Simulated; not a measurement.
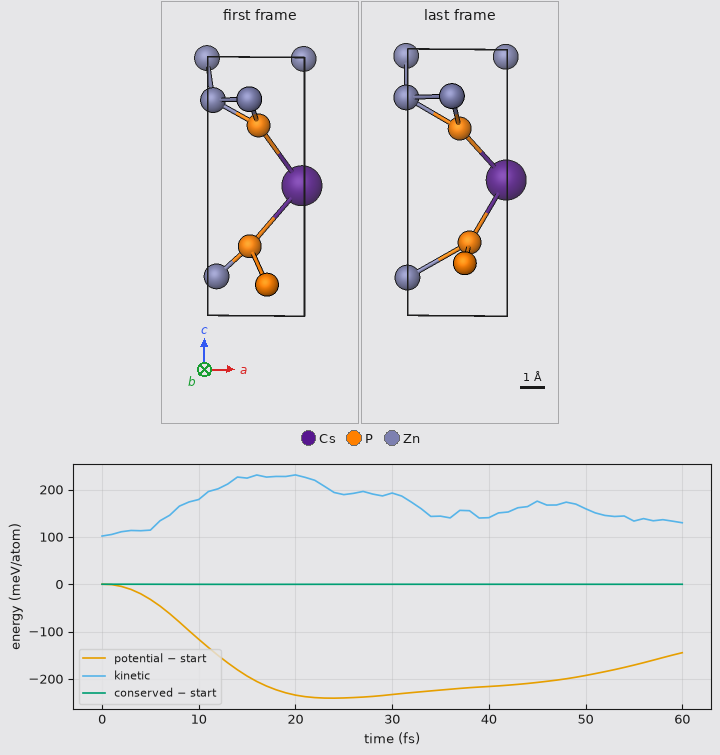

Molecular dynamics of a defect cell of composition CsZn$_{4}$P$_{3}$ (8 atoms in the cell), 60 fs long. A ball-and-stick model of the simulation cell, seen along the b axis. Bonds to atoms that aren't drawn are left out.

Theory: DFT, PAW plane waves, PBE. Settings: plane-wave cutoff 420 eV; k-point mesh 4 × 4 × 2; cold smearing 0.15 eV; Langevin thermostat and barostat (NPT); set temperature 900 K; time step 1 fs; target pressure 0 GPa.

Q: Check the integration.

A: The conserved quantity stays between −0.26 and 0 meV per atom of its start. A straight-line fit has a slope that amounts to +0.033 meV per atom over 60 fs (under 0.1 % of the mean kinetic energy), and the ripple about it is 0.2 % of the kinetic energy's fluctuation. With a drift under 2 % and a ripple under 7 %, the integration is accurate. Over the second half the temperature averages 1188 K (spread ±125 K). That is above the set 900 K, because the structure releases potential energy faster than the thermostat removes it. The potential energy is still drifting at the end, so the run hasn't reached equilibrium. The pressure hasn't settled at its target of 0.0 GPa. The potential energy in the second half lies on average 200 meV per atom below the first frame. The first frame is far from relaxed (forces up to 5.7 eV/Å), so much of the motion is the structure settling. The mean pressure there is −2.0 GPa. The volume ends +9.3 % from the start.

Limits of the set-up: the k-point mesh is coarse for a cell with partly filled bands; the periodic images lie only 4.0 Å apart, so the values are limited by the cell's size.

Cost: 5.3 min on 2 threads of Arm Neoverse V2 (shared host), peak memory 0.66 GiB.
